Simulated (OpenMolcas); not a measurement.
**BH2O (SMILES B[O]), step by step**

Wanted: the energy (ROHF/STO-3G), then the energy (CASSCF(3,3)/STO-3G), then the energy (CASPT2(3,3)/STO-3G), then the energy (SC-NEVPT2(3,3)/STO-3G), then the energy (MRCI(3,3)/STO-3G) of BH2O. 

Program for the calculation: OpenMolcas 26.06.

1 further run of the same task is left out (set aside as unsound or not needed).

## 1. The system as given

BH2O has 4 atoms, charge 0, and is taken as a doublet. As SMILES, `B[O]`. The B1–H3 distance was set to 3.028 Å, away from the relaxed value. At this shape a bond of the SMILES string is far longer than usual.

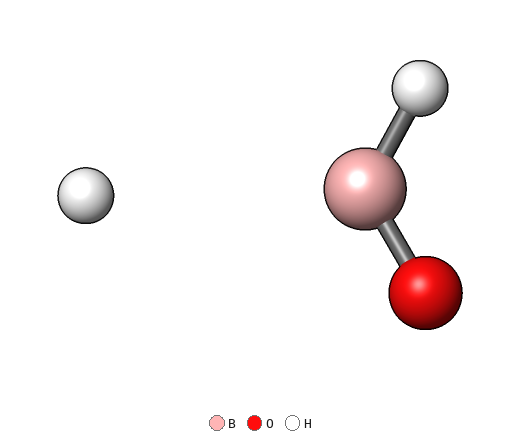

Viewed from a chosen angle; boron pink, oxygen red, hydrogen white.

## 2. A single-point energy at ROHF/STO-3G (run 1)

step1.inp reads:

```
* BH2O Hartree-Fock
>>> EXPORT MOLCAS_PRINT=2

&gateway
  baslib=$CurrDir
  coord
  4
  angstrom
  B        1.576132       0.855790      -0.265147
  O        2.602532       0.525290       0.426853
  H       -1.052600      -0.587700       0.151600
  H        1.661132       1.744590      -1.083647
  basis=STO-3G
  group=NoSym

&seward

&scf
  uhf
  spin=2
  scramble=0.25
  prorbitals=1 1

&rasscf
  fileorb=$Project.UnaOrb
  spin=2
  nactel=1 0 0
  inactive=7
  ras2=1
  outorbitals=Canonical
  orblisting=Nothing
```

The basis set STO-3G is read from a file made from the Basis Set Exchange's data (not shown).

The run is started by

```sh
$ export MOLCAS_MEM=1860
$ pymolcas step1.inp > step1.log
```

Log (excerpt; [...] marks lines left out):

```text
--- Start Module: gateway ---
[...]
--- Stop Module: gateway /rc=_RC_ALL_IS_WELL_ ---
[...]
      Basis functions           12
[...]
--- Start Module: scf ---
[...]
       Convergence after  15 Iterations
[...]
::    Total SCF energy                                -99.2136236278
[...]
      Total spin, S                                     0.5000882334
[...]
--- Stop Module: scf /rc=_RC_ALL_IS_WELL_ ---
--- Start Module: rasscf ---
[...]
      Number of active orbitals                  1
[...]
      Spin quantum number                      0.5
[...]
      Active orbitals                            1
[...]
      Number of CSFs                             1
[...]
      Number of root(s) required                 1
[...]
      Convergence after  8 iterations
[...]
      printout of CI-coefficients larger than  0.05 for root  1
      energy=     -99.213632
      conf/sym  1     Coeff  Weight
             1  u   1.00000 1.00000
      Natural orbitals and occupation numbers for root  1
      sym 1:   1.000000
      ************************************************************************************************************************
      *                                                    Final results                                                     *
[...]
::    RASSCF root number  1 Total energy:    -99.21363187
[...]
      Total electronic charge=   15.000000
      Total            charge=   -0.000000
[...]
      Dipole Moment (debye):
      Origin of the operator (angstrom)=    2.0535    0.6544    0.1023
                   X= -1.6183E+00               Y=  2.7502E-01               Z= -8.5581E-01           Total=  1.8512E+00
      Quadrupole Moment (debye*angstrom):
[...]
--- Stop Module: rasscf /rc=_RC_ALL_IS_WELL_ ---
[...]
```

Run time: 1.4 s. Hardware: 1 thread of Intel Xeon 6975P-C (Granite Rapids), shared host; peak memory 0.37 GiB.

## 3. A single-point energy at CASSCF(3,3)/STO-3G (run 2)

step2.input reads:

```
&gateway
baslib = $CurrDir
coord
4
angstrom
B        1.576132       0.855790      -0.265147
O        2.602532       0.525290       0.426853
H       -1.052600      -0.587700       0.151600
H        1.661132       1.744590      -1.083647
basis = STO-3G
group = NoSym
&seward
&rasscf
fileorb = $CurrDir/step1.RasOrb
spin = 2
nactel = 3 0 0
inactive = 6
ras2 = 3
orblisting = Nothing
orbappear = Compact
```

The basis set STO-3G is read from a file made from the Basis Set Exchange's data (not shown).

The run is started by

```sh
$ export MOLCAS_MEM=1860
$ pymolcas step2.input > step2.log
```

Log (excerpt; [...] marks lines left out):

```text
--- Start Module: gateway ---
[...]
--- Stop Module: gateway /rc=_RC_ALL_IS_WELL_ ---
--- Start Module: seward ---
[...]
      Basis functions           12
--- Stop Module: seward /rc=_RC_ALL_IS_WELL_ ---
--- Start Module: rasscf ---
[...]
      Number of active orbitals                  3
[...]
      Spin quantum number                      0.5
[...]
      Active orbitals                            3
[...]
      Number of CSFs                             8
[...]
      Number of root(s) required                 1
[...]
      Convergence after 16 iterations
[...]
      printout of CI-coefficients larger than  0.05 for root  1
      energy=     -99.273827
      conf/sym  111     Coeff  Weight
             1  2u0  -0.94862 0.89987
             8  0u2  -0.31390 0.09853
      Natural orbitals and occupation numbers for root  1
      sym 1:   1.800629   1.000351   0.199020
      ************************************************************************************************************************
      *                                                    Final results                                                     *
[...]
::    RASSCF root number  1 Total energy:    -99.27382710
[...]
      Total electronic charge=   15.000000
      Total            charge=   -0.000000
[...]
      Dipole Moment (debye):
      Origin of the operator (angstrom)=    2.0535    0.6544    0.1023
                   X= -8.4537E-01               Y=  2.1547E-01               Z= -5.1571E-01           Total=  1.0134E+00
      Quadrupole Moment (debye*angstrom):
[...]
--- Stop Module: rasscf /rc=_RC_ALL_IS_WELL_ ---
[...]
```

Wall time 1.1 s (1 thread of Intel Xeon 6975P-C (Granite Rapids), shared host); peak memory 0.37 GiB.

## 4. The energy at CASPT2(3,3)/STO-3G (run 3)

step3.inp reads:

```
>>> EXPORT MOLCAS_PRINT=2

&gateway
 baslib = $CurrDir
 coord
 4
 angstrom
 B        1.576132       0.855790      -0.265147
 O        2.602532       0.525290       0.426853
 H       -1.052600      -0.587700       0.151600
 H        1.661132       1.744590      -1.083647
 basis = STO-3G
 group = NoSym

&seward

&rasscf
 fileorb = $CurrDir/step2.RasOrb
 spin = 2
 nactel = 3 0 0
 inactive = 6
 ras2 = 3
 orblisting = Nothing
 orbappear = Compact

&caspt2
 imaginary = 0.1
 frozen = 2
```

The basis set STO-3G is read from a file made from the Basis Set Exchange's data (not shown).

The run is started by

```sh
$ export MOLCAS_MEM=1860
$ pymolcas step3.inp > step3.log
```

Log (excerpt; [...] marks lines left out):

```text
--- Start Module: gateway ---
[...]
--- Stop Module: gateway /rc=_RC_ALL_IS_WELL_ ---
[...]
      Basis functions           12
[...]
--- Start Module: rasscf ---
[...]
      Number of active orbitals                  3
[...]
      Spin quantum number                      0.5
[...]
      Active orbitals                            3
[...]
      Number of CSFs                             8
[...]
      Number of root(s) required                 1
[...]
      Convergence after  4 iterations
[...]
      printout of CI-coefficients larger than  0.05 for root  1
      energy=     -99.273827
      conf/sym  111     Coeff  Weight
             1  2u0  -0.94861 0.89986
             8  0u2  -0.31392 0.09854
      Natural orbitals and occupation numbers for root  1
      sym 1:   1.800606   1.000351   0.199044
      ************************************************************************************************************************
      *                                                    Final results                                                     *
[...]
::    RASSCF root number  1 Total energy:    -99.27382711
[...]
      Total electronic charge=   15.000000
      Total            charge=   -0.000000
[...]
      Dipole Moment (debye):
      Origin of the operator (angstrom)=    2.0535    0.6544    0.1023
                   X= -8.4546E-01               Y=  2.1546E-01               Z= -5.1573E-01           Total=  1.0135E+00
      Quadrupole Moment (debye*angstrom):
[...]
--- Stop Module: rasscf /rc=_RC_ALL_IS_WELL_ ---
--- Start Module: caspt2 ---
[...]
 ###    WARNING: User changed nr of frozen orbitals.                         ###
 ###############################################################################
[...]
      E2 (Variational):          -0.0805066423
      Total energy:             -99.3543337528
[...]
      Reference weight:           0.95886
[...]
::    CASPT2 Root  1     Total energy:    -99.35433375
[...]
--- Stop Module: caspt2 /rc=_RC_ALL_IS_WELL_ ---
[...]
```

Wall time 1.1 s (1 thread of Intel Xeon 6975P-C (Granite Rapids), shared host); peak memory 0.37 GiB.

## 5. A single-point energy at SC-NEVPT2(3,3)/STO-3G (run 4)

step4.inp reads:

```
* BH2O NEVPT2

&GATEWAY
 BASLIB=$CurrDir
 COORD
 4
 angstrom
 B        1.576132       0.855790      -0.265147
 O        2.602532       0.525290       0.426853
 H       -1.052600      -0.587700       0.151600
 H        1.661132       1.744590      -1.083647
 BASIS=STO-3G
 GROUP=NoSym

&SEWARD

&RASSCF
 FILEORB=$CurrDir/step2.RasOrb
 SPIN=2
 NACTEL=3 0 0
 INACTIVE=6
 RAS2=3
 ORBLISTING=Nothing
 ORBAPPEAR=Compact

&CASPT2
 SC-NEVPT2
 FROZEN=2
```

The basis set STO-3G is read from a file made from the Basis Set Exchange's data (not shown).

The run is started by

```sh
$ export MOLCAS_MEM=1860
$ pymolcas step4.inp > step4.log
```

Log (excerpt; [...] marks lines left out):

```text
--- Start Module: gateway ---
[...]
--- Stop Module: gateway /rc=_RC_ALL_IS_WELL_ ---
[...]
      Basis functions           12
[...]
--- Start Module: rasscf ---
[...]
      Number of active orbitals                  3
[...]
      Spin quantum number                      0.5
[...]
      Active orbitals                            3
[...]
      Number of CSFs                             8
[...]
      Number of root(s) required                 1
[...]
      Convergence after  4 iterations
[...]
      printout of CI-coefficients larger than  0.05 for root  1
      energy=     -99.273827
      conf/sym  111     Coeff  Weight
             1  2u0  -0.94861 0.89986
             8  0u2  -0.31392 0.09854
      Natural orbitals and occupation numbers for root  1
      sym 1:   1.800606   1.000351   0.199044
      ************************************************************************************************************************
      *                                                    Final results                                                     *
[...]
::    RASSCF root number  1 Total energy:    -99.27382711
[...]
      Total electronic charge=   15.000000
      Total            charge=   -0.000000
[...]
      Dipole Moment (debye):
      Origin of the operator (angstrom)=    2.0535    0.6544    0.1023
                   X= -8.4546E-01               Y=  2.1546E-01               Z= -5.1573E-01           Total=  1.0135E+00
      Quadrupole Moment (debye*angstrom):
[...]
--- Stop Module: rasscf /rc=_RC_ALL_IS_WELL_ ---
--- Start Module: caspt2 ---
[...]
 ###    WARNING: User changed nr of frozen orbitals.                         ###
 ###############################################################################
[...]
      E2 (Variational):          -0.0809926074
[...]
      E2 (Variational):          -0.0807007765
      Total energy:             -99.3545278870
[...]
      Reference weight:           0.95831
[...]
::    SC-NEVPT2 Root  1     Total energy:    -99.35452789
[...]
--- Stop Module: caspt2 /rc=_RC_ALL_IS_WELL_ ---
[...]
```

Run time: 1 s. Hardware: 1 thread of Intel Xeon 6975P-C (Granite Rapids), shared host; peak memory 0.37 GiB.

## 6. The energy at MRCI(3,3)/STO-3G (run 5)

step5.inp reads:

```
&GATEWAY
BasLib=$CurrDir
Coord
4
angstrom
B        1.576132       0.855790      -0.265147
O        2.602532       0.525290       0.426853
H       -1.052600      -0.587700       0.151600
H        1.661132       1.744590      -1.083647
Basis=STO-3G
Group=NoSym
&SEWARD
&RASSCF
FileOrb=$CurrDir/step2.RasOrb
Spin=2
Nactel=3 0 0
Inactive=6
Ras2=3
OrbListing=Nothing
OrbAppear=Compact
&MOTRA
LumOrb
Frozen=2
&GUGA
Electrons=11
Spin=2
Inactive=4
Active=3
CIAll=1
&MRCI
SDCI
```

The basis set STO-3G is read from a file made from the Basis Set Exchange's data (not shown).

The run is started by

```sh
$ export MOLCAS_MEM=1860
$ pymolcas step5.inp > step5.log
```

Log (excerpt; [...] marks lines left out):

```text
--- Start Module: gateway ---
[...]
--- Stop Module: gateway /rc=_RC_ALL_IS_WELL_ ---
[...]
      Basis functions           12
[...]
      Number of active orbitals                  3
[...]
      Spin quantum number                      0.5
[...]
      Active orbitals                            3
[...]
      Number of CSFs                             8
[...]
      Number of root(s) required                 1
[...]
      Convergence after  4 iterations
[...]
      printout of CI-coefficients larger than  0.05 for root  1
      energy=     -99.273827
      conf/sym  111     Coeff  Weight
             1  2u0  -0.94861 0.89986
             8  0u2  -0.31392 0.09854
      Natural orbitals and occupation numbers for root  1
      sym 1:   1.800606   1.000351   0.199044
      ************************************************************************************************************************
      *                                                    Final results                                                     *
[...]
::    RASSCF root number  1 Total energy:    -99.27382711
[...]
      Dipole Moment (debye):
      Origin of the operator (angstrom)=    2.0535    0.6544    0.1023
                   X= -8.4546E-01               Y=  2.1546E-01               Z= -5.1573E-01           Total=  1.0135E+00
      Quadrupole Moment (debye*angstrom):
[...]
      *** WARNING: Default frozen orbitals is overwritten by user input.
      *** Default values:   2
[...]
--- Start Module: guga ---
[...]
--- Stop Module: guga /rc=_RC_ALL_IS_WELL_ ---
--- Start Module: mrci ---
[...]
       (But an ACPF correction will be computed)
       USE THE DEFAULT ACPF G-VALUE GFAC=  0.18181818181818182
[...]
                      CI ENERGY:   -99.37900932
[...]
                ACPF CORRECTION:    -0.00900322
[...]
      Total electronic charge=   15.000000
      Total            charge=    0.000000
[...]
     ACPF CORRECTION:     -0.00900322
[...]
  CI State   1     Total energy:    -99.37900932     QDav:     -0.01121730     QACPF:     -0.00900322
[...]
--- Stop Module: mrci /rc=_RC_ALL_IS_WELL_ ---
[...]
```

It took 1.2 s on 1 thread of Intel Xeon 6975P-C (Granite Rapids), shared host; peak memory 0.37 GiB.

## 7. Summary of results

| quantity | value |
| --- | --- |
| run 1, ROHF/STO-3G: total energy | -99.21363 Eh |
| run 1, ROHF/STO-3G: dipole moment | 1.85 D |
| run 2, CASSCF(3,3)/STO-3G: total energy | -99.27383 Eh |
| run 2, CASSCF(3,3)/STO-3G: dipole moment (CASSCF density) | 1.01 D |
| run 3, CASPT2(3,3)/STO-3G: total energy | -99.35433 Eh |
| run 3, CASPT2(3,3)/STO-3G: dipole moment (CASSCF density) | 1.01 D |
| run 4, SC-NEVPT2(3,3)/STO-3G: total energy | -99.35453 Eh |
| run 4, SC-NEVPT2(3,3)/STO-3G: dipole moment (CASSCF density) | 1.01 D |
| run 5, MRCI(3,3)/STO-3G: total energy | -99.37901 Eh |
| run 5, MRCI(3,3)/STO-3G: dipole moment (CASSCF density) | 1.01 D |

Mulliken charges (run 2, CASSCF(3,3)/STO-3G) run from -0.19 on O2 to +0.22 on B1. Mulliken charges (run 5, MRCI(3,3)/STO-3G) of the CASSCF density run from -0.19 on O2 to +0.22 on B1.
